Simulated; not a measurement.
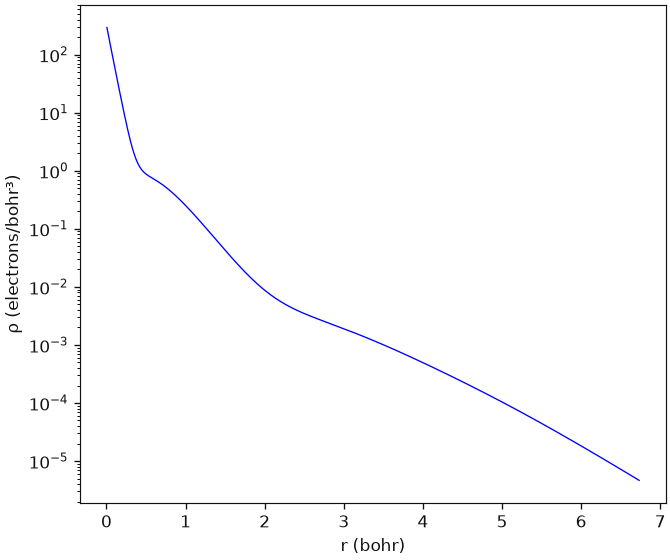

System: O²⁺ (Z = 8, 6 electrons), configuration [He] 2s2 2p1.5 3s0.5 (2p: 1.5 up, 0 down, 3s: 0.5 up, 0 down). Level of theory: scalar-relativistic Kohn-Sham, RPBE, spin-polarised, spherical densities, finite nucleus. Computed with the in-house radial solver.

```
Z 8
configuration [He] 2s2 2p1.5 3s0.5 3p0 4s0
relativity scalar-relativistic
functional rpbe,pbe
spin polarised
nucleus finite rms 2.6991 fm
c 137.035999084
```

The run was one of a batch (task.json lists them), launched with:
```bash
python run_ks.py task.json out
```

The plot shows the electron density ρ(r) on a logarithmic scale.

What does the plot show?

The density falls from 290 electrons/bohr³ at the inner end (r = 0.0063 bohr) to 0.001 at r = 3.50 bohr, a common measure of the size of an atom or ion. The highest occupied orbital, 3s up (⟨r⟩ = 3.01 bohr, −16.9 eV), is also the most diffuse and sets the fall-off far out: over the last part drawn ln ρ falls by 1.8 per bohr, against 2√(−2ε) = 2.2 for the pure exponential. The steps in the slope mark the shells; the radial density has its minima at 0.43 bohr.

The run behind this took 0.14 s on one thread (processor not recorded).
